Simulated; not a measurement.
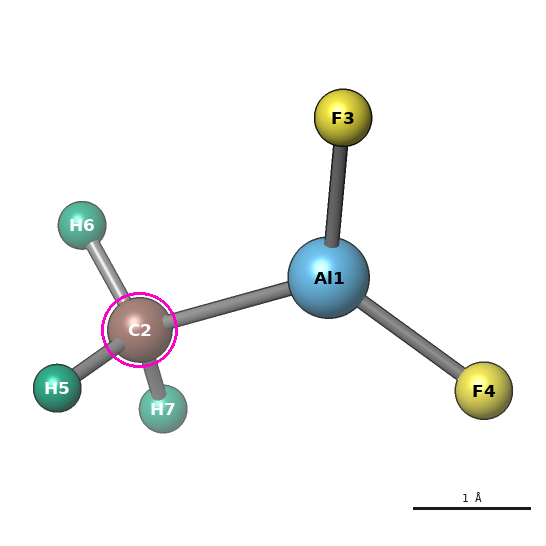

Orthographic view. Atoms fade into the background with distance from the viewer. The computed structure is the end point of a PBE0-D4/def2-TZVP optimisation.

Q: Name the neighbours of the circled atom.

A: The circled atom is C2; it is bonded to Al1, H5, H6, H7.

Q: Of C2 and H5, which is nearer the viewer?

A: H5; the bond to C2 points away from the viewer, so it looks shorter than its 1.09 Å.

Q: Which atom is nearest the viewer?

A: F3, 1.4 Å in front of the mean position.

The PBE0-D4/def2-TZVP relaxation behind this (7 atoms in its input) took 22 s of wall time on 4 threads of Intel Xeon at 2.5 GHz. The host was shared with other jobs. The program was a development build.
